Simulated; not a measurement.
**Molecular dynamics, with input and output: InHBrClO**

- system: InHBrClO, SMILES [OH][In]([Cl])[Br]
- method: B3LYP/STO-3G, RKS, dispersion D3(BJ)

The geometry comes from this level: PBE0-D4/def2-TZVP. Figures and captions count atoms from 1; the log counts them from 0 in places.

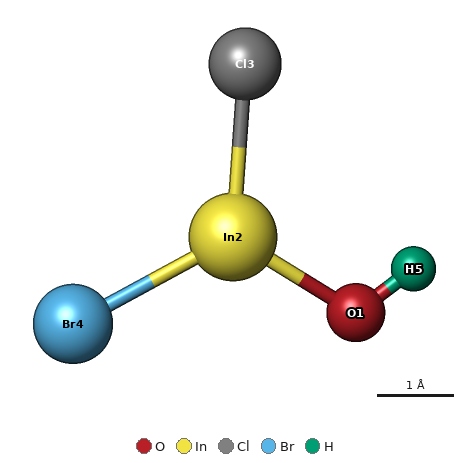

*The structure as given in the input (ball-and-stick view, seen at a tilt; atoms are numbered from 1 in the order of the input). Sticks mark near contacts.*

Bond lengths as drawn: Br–In 2.43 Å, Cl–In 2.31 Å, H–O 0.96 Å and In–O 1.96 Å.

### Results in brief

| quantity | value |
| --- | --- |
| outcome | finished |
| mean temperature over the second half | 715 K |
| trajectory | 20 steps, 20 fs |
| ensemble | nvt_nose_hoover |
| temperature in the input | 300 K |
| time step | 1 fs |
| potential energy (last step) | −8760.971994 hartree |
| SCF energy (last step) | −8760.962988 hartree |
| dispersion energy (last step) | −0.009007 hartree |
| basis functions (last step) | 60 |
| largest force (last step) | 1.356 eV/Å |
| SCF solution under orbital rotations (last step) | stable |
| dipole moment (last step) | 2.19 D |
| hardware | 1 thread of Intel Xeon (Sapphire Rapids), 64 GiB of memory available, shared host |
| wall time | 58 s |
| peak memory | 0.21 GiB |

### Notes

So short a trajectory is not equilibrated. The temperature stays far from the 300 K of the thermostat over the second half: the run isn't equilibrated.

### Input
```yaml
crystal:
  periodic: [false, false, false]
  atoms:
    - {symbol: O, position_ang: [-0.257200, 1.542400, 0.012700]}
    - {symbol: In, position_ang: [-0.101800, -0.408900, -0.122800]}
    - {symbol: Cl, position_ang: [1.719700, -1.431600, 0.864100]}
    - {symbol: Br, position_ang: [-1.787800, -1.699000, -1.298800]}
    - {symbol: H, position_ang: [0.477100, 1.923400, 0.503400]}
basis:
  gaussian:
    orbitals: STO-3G
total_charge: 0
hamiltonian:
  xc: {name: B3LYP}
  dispersion: d3bj
md:
  timestep: 1 fs
  n_steps: 20
  ensemble: nvt_nose_hoover
  temperature: 300
  initial_velocities: maxwell_boltzmann
  seed: 455
```

Launch command:
```bash
dft run in.yaml --threads 1 --pin off --max-ram 2610MiB --events-out events.jsonl --progress --plain --runs-dir runs
```

### What the program printed
```
Functional definition: B3LYP
  name "B3LYP"
  parameter a0 = 0.2
  parameter ax = 0.72
  parameter ac = 0.81
  exchange = (1 - a0 - ax)*slater_x + ax*b88_x + a0*exact_x
  correlation = (1 - ac)*vwn_rpa_c + ac*lyp_c
758 factors; integrals over basis functions are off by at most 1.8e-5 eV
mean field evaluation 1: about -238394.0200 eV, gradient 2.8e1 eV
mean field evaluation 2: about -238376.6186 eV, gradient 8.6e1 eV
mean field evaluation 4: about -238397.7059 eV, gradient 3.2e0 eV
mean field evaluation 8: about -238397.7260 eV, gradient 3.9e-2 eV
mean field -238397.72604976 eV, -8760.9548405462 hartree, gradient 1.2e-5 eV, S^2 0.000000; 0 other end points of the search recorded, 0 dependent functions left out
the calculation of the forces begins
reference -238397.72622748 eV, -8760.9548470772 hartree; 55, 55 occupied and 5, 5 virtual orbitals, 758 factors
md step     0: t =     0.00 fs  T =   300.0 K  F+E_penalty+E_count = -238397.95976112 eV  E_kin = 0.116334 eV  conserved = -238397.84342712 eV  (22 SCF iters)
these checks for a lower state are left out or cut short: starts, cluster_reference, orbital_swaps, neighbouring_geometries, increment
758 factors; integrals over basis functions are off by at most 1.9e-5 eV
mean field evaluation 16: about -238397.8319 eV, gradient 4.2e-3 eV
mean field -238397.81237988 eV, -8760.9580131195 hartree, gradient 7.9e-6 eV, S^2 0.000000; 0 other end points of the search recorded, 0 dependent functions left out
[... from here on the field's lines of each further geometry are left out, up to the last ...]
md step     1: t =     1.00 fs  T =   492.1 K  F+E_penalty+E_count = -238398.04638552 eV  E_kin = 0.190845 eV  conserved = -238397.85553761 eV  (27 SCF iters)
md step     2: t =     2.00 fs  T =   564.7 K  F+E_penalty+E_count = -238398.07486815 eV  E_kin = 0.218970 eV  conserved = -238397.85586670 eV  (27 SCF iters, 3 dispersion substeps)
md step     3: t =     3.00 fs  T =   448.5 K  F+E_penalty+E_count = -238398.02273239 eV  E_kin = 0.173902 eV  conserved = -238397.84874185 eV  (26 SCF iters, 3 dispersion substeps)
md step     4: t =     4.00 fs  T =   369.6 K  F+E_penalty+E_count = -238397.98858806 eV  E_kin = 0.143331 eV  conserved = -238397.84510605 eV  (26 SCF iters, 3 dispersion substeps)
md step     5: t =     5.00 fs  T =   467.1 K  F+E_penalty+E_count = -238398.02886899 eV  E_kin = 0.181140 eV  conserved = -238397.84750339 eV  (26 SCF iters, 3 dispersion substeps)
md step     6: t =     6.00 fs  T =   648.3 K  F+E_penalty+E_count = -238398.10611324 eV  E_kin = 0.251380 eV  conserved = -238397.85438138 eV  (26 SCF iters, 3 dispersion substeps)
md step     7: t =     7.00 fs  T =   679.6 K  F+E_penalty+E_count = -238398.12113840 eV  E_kin = 0.263540 eV  conserved = -238397.85704088 eV  (26 SCF iters, 3 dispersion substeps)
md step     8: t =     8.00 fs  T =   528.6 K  F+E_penalty+E_count = -238398.05221957 eV  E_kin = 0.204998 eV  conserved = -238397.84642307 eV  (27 SCF iters, 3 dispersion substeps)
md step     9: t =     9.00 fs  T =   518.3 K  F+E_penalty+E_count = -238398.04649335 eV  E_kin = 0.200989 eV  conserved = -238397.84446152 eV  (26 SCF iters, 3 dispersion substeps)
md step    10: t =    10.00 fs  T =   700.3 K  F+E_penalty+E_count = -238398.12872468 eV  E_kin = 0.271576 eV  conserved = -238397.85578223 eV  (26 SCF iters, 3 dispersion substeps)
md step    11: t =    11.00 fs  T =   748.2 K  F+E_penalty+E_count = -238398.14722217 eV  E_kin = 0.290137 eV  conserved = -238397.85526304 eV  (27 SCF iters, 3 dispersion substeps)
md step    12: t =    12.00 fs  T =   622.8 K  F+E_penalty+E_count = -238398.09228509 eV  E_kin = 0.241497 eV  conserved = -238397.84846022 eV  (27 SCF iters, 3 dispersion substeps)
md step    13: t =    13.00 fs  T =   544.1 K  F+E_penalty+E_count = -238398.05901243 eV  E_kin = 0.210980 eV  conserved = -238397.84522363 eV  (27 SCF iters, 3 dispersion substeps)
md step    14: t =    14.00 fs  T =   635.6 K  F+E_penalty+E_count = -238398.09757662 eV  E_kin = 0.246460 eV  conserved = -238397.84777899 eV  (26 SCF iters, 3 dispersion substeps)
md step    15: t =    15.00 fs  T =   798.2 K  F+E_penalty+E_count = -238398.16809272 eV  E_kin = 0.309525 eV  conserved = -238397.85452210 eV  (27 SCF iters, 3 dispersion substeps)
md step    16: t =    16.00 fs  T =   807.7 K  F+E_penalty+E_count = -238398.17469939 eV  E_kin = 0.313202 eV  conserved = -238397.85655964 eV  (23 SCF iters, 3 dispersion substeps)
md step    17: t =    17.00 fs  T =   656.0 K  F+E_penalty+E_count = -238398.10595831 eV  E_kin = 0.254379 eV  conserved = -238397.84573679 eV  (27 SCF iters, 3 dispersion substeps)
md step    18: t =    18.00 fs  T =   665.3 K  F+E_penalty+E_count = -238398.11007975 eV  E_kin = 0.258005 eV  conserved = -238397.84534839 eV  (27 SCF iters, 3 dispersion substeps)
md step    19: t =    19.00 fs  T =   840.7 K  F+E_penalty+E_count = -238398.19072588 eV  E_kin = 0.326016 eV  conserved = -238397.85689657 eV  (27 SCF iters, 3 dispersion substeps)
the calculation of the forces begins
reference -238397.94774931 eV, -8760.9629878542 hartree; 55, 55 occupied and 5, 5 virtual orbitals, 758 factors
758 factors; integrals over basis functions are off by at most 2.5e-5 eV
mean field -238397.94757556 eV, -8760.9629814693 hartree, gradient 7.8e-6 eV, S^2 0.000000; 1 other end points of the search recorded, 0 dependent functions left out
the calculation of the forces begins
reference -238397.94774931 eV, -8760.9629878542 hartree; 55, 55 occupied and 5, 5 virtual orbitals, 758 factors
md step    20: t =    20.00 fs  T =   846.1 K  F+E_penalty+E_count = -238398.19265677 eV  E_kin = 0.328096 eV  conserved = -238397.85541699 eV  (23 SCF iters, 3 dispersion substeps)
```

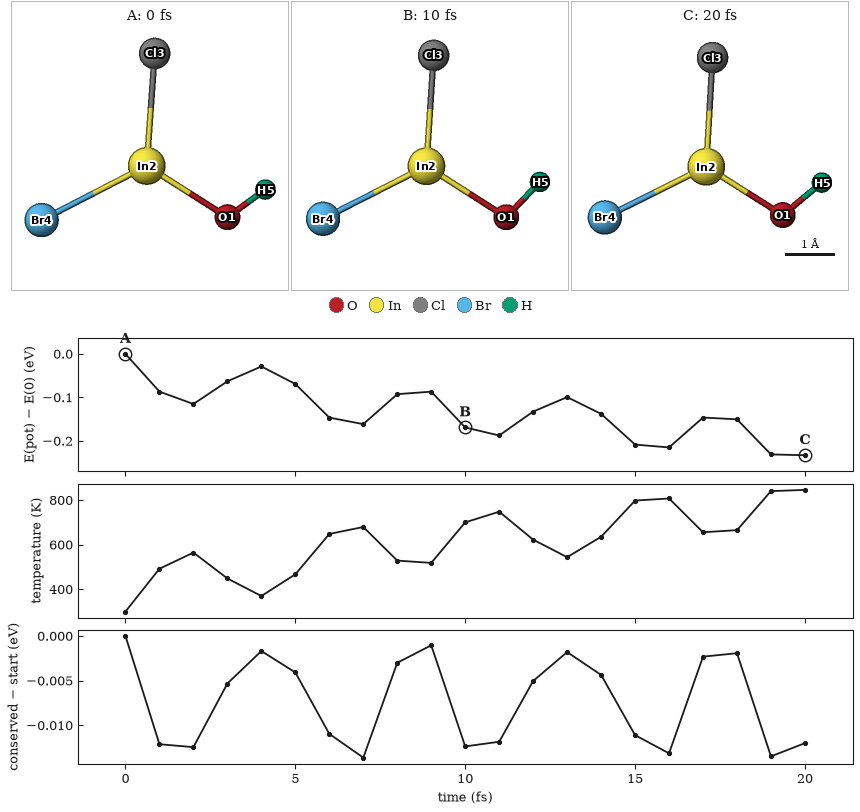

*Frames of the molecular dynamics (ball-and-stick, seen at a tilt) above the curves, on which the letters mark them.*

The trajectory kept here has 21 frames over 20 fs. The temperature starts at 300 K, ranges from 300 to 846 K and averages 715 K over the second half. The potential energy ends 0.233 eV below its first value. The conserved quantity stays within 0.014 eV. After an unweighted best fit of the last frame on the first, the root-mean-square displacement is 0.10 Å.

```
Total energy: -238398.19283051 eV, -8760.9719944222 hartree
Atom 0 at    -0.243878     1.436736    -0.034830 Å, force     1.030971     0.755736     0.451260 eV/Å
Atom 1 at    -0.129344    -0.412376    -0.118199 Å, force    -0.216994    -0.079916    -0.219651 eV/Å
Atom 2 at     1.643700    -1.431065     0.796490 Å, force     0.401387    -0.281208     0.220164 eV/Å
Atom 3 at    -1.719281    -1.671446    -1.264349 Å, force    -0.219199    -0.197406    -0.092371 eV/Å
Atom 4 at     0.644353     1.793428     0.380571 Å, force    -0.996166    -0.197206    -0.359401 eV/Å
Dipole moment:    -0.067451     0.450661     0.020147 e Å
```

### Trajectory as extended XYZ (Å, eV, eV/Å), 21 frames, from step=0 to step=20
```
5
Properties=species:S:1:pos:R:3:forces:R:3 step=0 time_fs=0.0 energy=-238397.95976 temperature=300.0
O    -0.2572    1.5424    0.0127   -2.7962  -3.1205  -2.0657
In   -0.1018   -0.4089   -0.1228   -0.2624   1.0775  -0.0315
Cl    1.7197   -1.4316    0.8641   -0.6081   0.2864  -0.3362
Br   -1.7878   -1.6990   -1.2988    0.8657   0.6366   0.6007
H     0.4771    1.9234    0.5034    2.8010   1.1200   1.8327
5
Properties=species:S:1:pos:R:3:forces:R:3 step=1 time_fs=1.0 energy=-238398.04639 temperature=492.1
O    -0.2588    1.5437    0.0099   -1.3438  -2.2422  -1.0597
In   -0.1029   -0.4096   -0.1224   -0.2488   1.0094  -0.0436
Cl    1.7168   -1.4320    0.8612   -0.5811   0.2742  -0.3200
Br   -1.7850   -1.6981   -1.2975    0.8291   0.6096   0.5801
H     0.5111    1.9229    0.5087    1.3445   0.3489   0.8432
5
Properties=species:S:1:pos:R:3:forces:R:3 step=2 time_fs=2.0 energy=-238398.07487 temperature=564.7
O    -0.2612    1.5436    0.0065    0.5131  -1.1927   0.1491
In   -0.1041   -0.4102   -0.1221   -0.2272   0.9010  -0.0547
Cl    1.7136   -1.4323    0.8582   -0.5515   0.2595  -0.3027
Br   -1.7821   -1.6970   -1.2962    0.7897   0.5791   0.5571
H     0.5579    1.9258    0.5220   -0.5241  -0.5468  -0.3488
5
Properties=species:S:1:pos:R:3:forces:R:3 step=3 time_fs=3.0 energy=-238398.02273 temperature=448.5
O    -0.2633    1.5427    0.0032    1.7666  -0.5403   0.9207
In   -0.1052   -0.4108   -0.1217   -0.2156   0.8102  -0.0685
Cl    1.7104   -1.4325    0.8551   -0.5199   0.2443  -0.2843
Br   -1.7791   -1.6960   -1.2948    0.7486   0.5468   0.5325
H     0.5998    1.9235    0.5320   -1.7797  -1.0609  -1.1004
5
Properties=species:S:1:pos:R:3:forces:R:3 step=4 time_fs=4.0 energy=-238397.98859 temperature=369.6
O    -0.2644    1.5416    0.0004    2.2716  -0.3323   1.2002
In   -0.1064   -0.4113   -0.1214   -0.2229   0.7579  -0.0880
Cl    1.7070   -1.4327    0.8519   -0.4855   0.2286  -0.2642
Br   -1.7760   -1.6948   -1.2933    0.7060   0.5136   0.5066
H     0.6245    1.9109    0.5315   -2.2693  -1.1678  -1.3546
5
Properties=species:S:1:pos:R:3:forces:R:3 step=5 time_fs=5.0 energy=-238398.02887 temperature=467.1
O    -0.2641    1.5402   -0.0016    2.0774  -0.4992   1.0505
In   -0.1076   -0.4117   -0.1210   -0.2522   0.7432  -0.1146
Cl    1.7035   -1.4328    0.8486   -0.4478   0.2123  -0.2423
Br   -1.7728   -1.6936   -1.2918    0.6619   0.4799   0.4796
H     0.6276    1.8873    0.5180   -2.0394  -0.9363  -1.1731
5
Properties=species:S:1:pos:R:3:forces:R:3 step=6 time_fs=6.0 energy=-238398.10611 temperature=648.3
O    -0.2625    1.5386   -0.0030    1.1123  -1.0091   0.4608
In   -0.1088   -0.4120   -0.1207   -0.3030   0.7581  -0.1486
Cl    1.6998   -1.4328    0.8453   -0.4072   0.1956  -0.2189
Br   -1.7695   -1.6923   -1.2902    0.6162   0.4454   0.4513
H     0.6111    1.8546    0.4933   -1.0183  -0.3900  -0.5447
5
Properties=species:S:1:pos:R:3:forces:R:3 step=7 time_fs=7.0 energy=-238398.12114 temperature=679.6
O    -0.2602    1.5363   -0.0042   -0.6282  -1.7720  -0.5341
In   -0.1101   -0.4123   -0.1204   -0.3677   0.7842  -0.1872
Cl    1.6961   -1.4328    0.8420   -0.3648   0.1782  -0.1945
Br   -1.7662   -1.6910   -1.2886    0.5687   0.4096   0.4217
H     0.5849    1.8183    0.4633    0.7920   0.4001   0.4941
5
Properties=species:S:1:pos:R:3:forces:R:3 step=8 time_fs=8.0 energy=-238398.05222 temperature=528.6
O    -0.2584    1.5330   -0.0056   -2.3843  -2.4093  -1.4811
In   -0.1114   -0.4125   -0.1201   -0.4275   0.7826  -0.2239
Cl    1.6922   -1.4327    0.8385   -0.3203   0.1587  -0.1693
Br   -1.7628   -1.6897   -1.2869    0.5187   0.3712   0.3902
H     0.5663    1.7857    0.4381    2.6135   1.0968   1.4842
5
Properties=species:S:1:pos:R:3:forces:R:3 step=9 time_fs=9.0 energy=-238398.04649 temperature=518.3
O    -0.2579    1.5283   -0.0080   -2.5508  -2.3686  -1.5300
In   -0.1127   -0.4127   -0.1198   -0.4588   0.7115  -0.2507
Cl    1.6883   -1.4326    0.8351   -0.2720   0.1345  -0.1427
Br   -1.7593   -1.6882   -1.2851    0.4649   0.3286   0.3558
H     0.5727    1.7637    0.4272    2.8167   1.1940   1.5676
5
Properties=species:S:1:pos:R:3:forces:R:3 step=10 time_fs=10.0 energy=-238398.12872 temperature=700.3
O    -0.2590    1.5221   -0.0112   -0.8836  -1.6793  -0.6240
In   -0.1140   -0.4128   -0.1195   -0.4545   0.5767  -0.2642
Cl    1.6842   -1.4325    0.8316   -0.2194   0.1050  -0.1142
Br   -1.7558   -1.6868   -1.2834    0.4077   0.2818   0.3186
H     0.6061    1.7532    0.4312    1.1498   0.7158   0.6838
5
Properties=species:S:1:pos:R:3:forces:R:3 step=11 time_fs=11.0 energy=-238398.14722 temperature=748.2
O    -0.2607    1.5149   -0.0149    1.0717  -0.8958   0.3934
In   -0.1154   -0.4128   -0.1193   -0.4295   0.4282  -0.2680
Cl    1.6802   -1.4323    0.8280   -0.1642   0.0724  -0.0845
Br   -1.7522   -1.6853   -1.2815    0.3484   0.2330   0.2797
H     0.6504    1.7495    0.4418   -0.8264   0.1622  -0.3207
5
Properties=species:S:1:pos:R:3:forces:R:3 step=12 time_fs=12.0 energy=-238398.09228 temperature=622.8
O    -0.2617    1.5071   -0.0183    2.3149  -0.3391   1.0226
In   -0.1168   -0.4129   -0.1191   -0.4037   0.3035  -0.2689
Cl    1.6761   -1.4321    0.8245   -0.1072   0.0383  -0.0537
Br   -1.7486   -1.6838   -1.2797    0.2885   0.1841   0.2402
H     0.6868    1.7473    0.4493   -2.0925  -0.1868  -0.9401
5
Properties=species:S:1:pos:R:3:forces:R:3 step=13 time_fs=13.0 energy=-238398.05901 temperature=544.1
O    -0.2613    1.4992   -0.0210    2.7417  -0.0496   1.2318
In   -0.1183   -0.4128   -0.1189   -0.3897   0.2128  -0.2721
Cl    1.6719   -1.4319    0.8209   -0.0483   0.0033  -0.0219
Br   -1.7450   -1.6823   -1.2778    0.2278   0.1359   0.2002
H     0.7031    1.7434    0.4478   -2.5316  -0.3023  -1.1380
5
Properties=species:S:1:pos:R:3:forces:R:3 step=14 time_fs=14.0 energy=-238398.09758 temperature=635.6
O    -0.2592    1.4912   -0.0231    2.4176  -0.0172   1.0688
In   -0.1198   -0.4128   -0.1187   -0.3921   0.1572  -0.2796
Cl    1.6678   -1.4317    0.8174    0.0126  -0.0324   0.0111
Br   -1.7413   -1.6807   -1.2759    0.1666   0.0888   0.1601
H     0.6952    1.7365    0.4354   -2.2047  -0.1963  -0.9604
5
Properties=species:S:1:pos:R:3:forces:R:3 step=15 time_fs=15.0 energy=-238398.16809 temperature=798.2
O    -0.2557    1.4833   -0.0245    1.2780  -0.2713   0.5150
In   -0.1213   -0.4128   -0.1186   -0.4084   0.1399  -0.2899
Cl    1.6636   -1.4315    0.8138    0.0748  -0.0687   0.0449
Br   -1.7376   -1.6792   -1.2740    0.1049   0.0431   0.1199
H     0.6662    1.7279    0.4138   -1.0494   0.1569  -0.3899
5
Properties=species:S:1:pos:R:3:forces:R:3 step=16 time_fs=16.0 energy=-238398.17470 temperature=807.7
O    -0.2514    1.4752   -0.0255   -0.6387  -0.8103  -0.3990
In   -0.1228   -0.4127   -0.1184   -0.4268   0.1578  -0.2980
Cl    1.6595   -1.4314    0.8103    0.1373  -0.1056   0.0790
Br   -1.7339   -1.6776   -1.2721    0.0432  -0.0014   0.0798
H     0.6272    1.7207    0.3886    0.8850   0.7595   0.5381
5
Properties=species:S:1:pos:R:3:forces:R:3 step=17 time_fs=17.0 energy=-238398.10596 temperature=656.0
O    -0.2475    1.4666   -0.0269   -2.4567  -1.3510  -1.2500
In   -0.1244   -0.4127   -0.1183   -0.4258   0.1789  -0.2964
Cl    1.6555   -1.4312    0.8068    0.2005  -0.1445   0.1134
Br   -1.7302   -1.6760   -1.2701   -0.0193  -0.0463   0.0392
H     0.5968    1.7208    0.3685    2.7013   1.3630   1.3939
5
Properties=species:S:1:pos:R:3:forces:R:3 step=18 time_fs=18.0 energy=-238398.11008 temperature=665.3
O    -0.2451    1.4572   -0.0289   -2.5323  -1.2625  -1.2688
In   -0.1260   -0.4126   -0.1183   -0.3848   0.1478  -0.2805
Cl    1.6515   -1.4311    0.8033    0.2662  -0.1875   0.1487
Br   -1.7266   -1.6745   -1.2682   -0.0840  -0.0941  -0.0031
H     0.5922    1.7339    0.3618    2.7349   1.3963   1.4037
5
Properties=species:S:1:pos:R:3:forces:R:3 step=19 time_fs=19.0 energy=-238398.19073 temperature=840.7
O    -0.2443    1.4471   -0.0317   -0.8206  -0.3662  -0.4435
In   -0.1277   -0.4125   -0.1182   -0.3068   0.0475  -0.2523
Cl    1.6475   -1.4311    0.7999    0.3341  -0.2341   0.1847
Br   -1.7229   -1.6730   -1.2663   -0.1511  -0.1452  -0.0472
H     0.6138    1.7603    0.3685    0.9444   0.6980   0.5583
5
Properties=species:S:1:pos:R:3:forces:R:3 step=20 time_fs=20.0 energy=-238398.19266 temperature=846.1
O    -0.2439    1.4367   -0.0348    1.0310   0.7557   0.4513
In   -0.1293   -0.4124   -0.1182   -0.2170  -0.0799  -0.2197
Cl    1.6437   -1.4311    0.7965    0.4014  -0.2812   0.2202
Br   -1.7193   -1.6714   -1.2643   -0.2192  -0.1974  -0.0924
H     0.6444    1.7934    0.3806   -0.9962  -0.1972  -0.3594
```

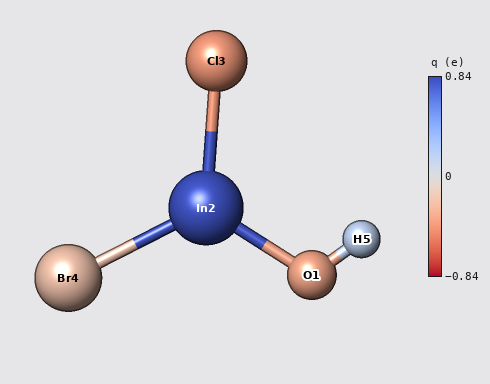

*Mulliken charges, as the colour of each atom (ball-and-stick view, seen on its broad side; atoms are numbered from 1 in the order of the input).*

By element: O −0.35, In +0.80, Cl −0.41, Br −0.20 and H +0.16 e.
